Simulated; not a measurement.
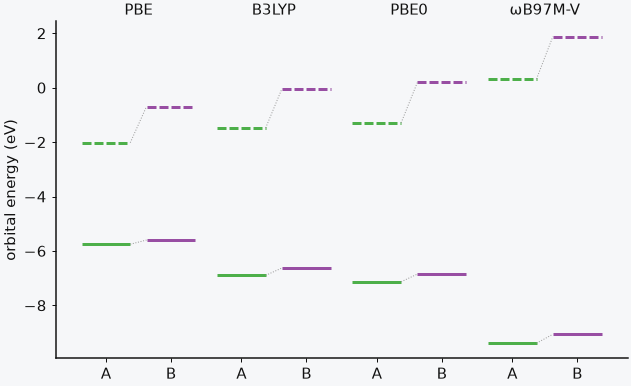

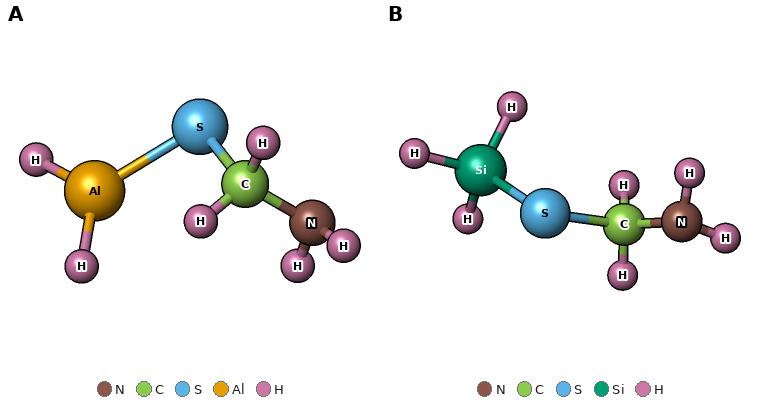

One change: A, CH₆AlNS (SMILES NC[S][AlH2]), becomes B, CH₇NSSi (SMILES NCS[SiH3]). AlH₂ on S is replaced by SiH₃. HOMO (solid) and LUMO (dashed) computed in def2-TZVPP at PBE0-D4/def2-TZVP geometries, both minima by their frequencies, gas phase. Empty levels above zero depend strongly on the basis.

Q: What does the change do to HOMO and LUMO?

A: PBE: the HOMO rises by 0.15 eV, the LUMO rises by 1.33 eV, and the separation goes from 3.73 to 4.91 eV. B3LYP: the HOMO rises by 0.27 eV, the LUMO rises by 1.44 eV, and the separation goes from 5.42 to 6.59 eV. PBE0: the HOMO rises by 0.28 eV, the LUMO rises by 1.48 eV, and the separation goes from 5.84 to 7.04 eV. ωB97M-V: the HOMO rises by 0.33 eV, the LUMO rises by 1.55 eV, and the separation goes from 9.71 to 10.94 eV.

Q: Do the functionals agree on the effect?

A: They agree on the direction for both levels; the HOMO shift lies between 0.15 and 0.33 eV and the LUMO shift between 1.33 and 1.55 eV, while the separations themselves differ by up to 6.0 eV between functionals.

Known limits of this run: one conformer of each flexible molecule.
